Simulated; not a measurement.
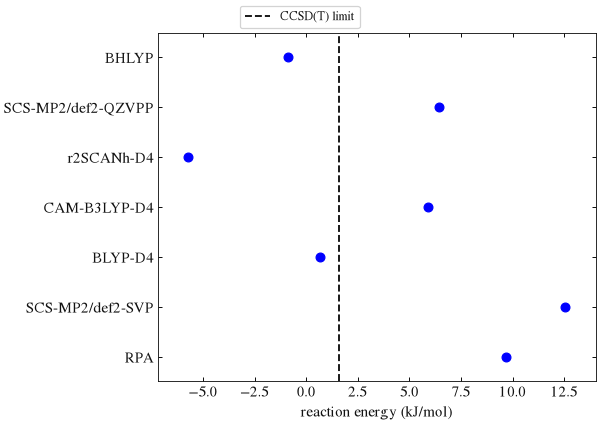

Electronic reaction energy of C₂H₇NSi (CN(C)[SiH]) [singlet] + CH₄S (CS) → CH₄SSi (CS[SiH]) [singlet] + C₂H₇N (CNC) (SMILES in brackets) at several levels (functionals in def2-TZVPP unless a basis is named), isolated molecules at PBE0-D4 triple-zeta geometries, minima by their frequencies, no zero-point or thermal terms. The line is frozen-core CCSD(T) at the basis limit (MP2 extrapolated from triple and quadruple zeta, plus CCSD(T) less MP2 in a smaller set). RPA holds a correlation term that converges slowly with the basis, so part of the distance to the limit is basis error. No dispersion term is added to BHLYP. The distance of SCS-MP2/def2-QZVPP and SCS-MP2/def2-SVP to the limit includes basis error. The limit lies 4.5 kJ/mol from CCSD(T)/def2-TZVPP, so the line itself is uncertain by a part of that.

### Which level comes closest to the line (CCSD(T) limit), and which misses most?

Closest BLYP-D4 (0.7 kJ/mol), against 1.6 kJ/mol; farthest SCS-MP2/def2-SVP (12.6 kJ/mol).

### Give the values.

```
             level  kJ/mol  less CCSD(T) limit
             BHLYP    −0.9                −2.5
SCS-MP2/def2-QZVPP     6.4                 4.8
        r2SCANh-D4    −5.7                −7.3
      CAM-B3LYP-D4     5.9                 4.3
           BLYP-D4     0.7                −0.9
  SCS-MP2/def2-SVP    12.6                11.0
               RPA     9.7                 8.1
     CCSD(T) limit     1.6                 0.0
```
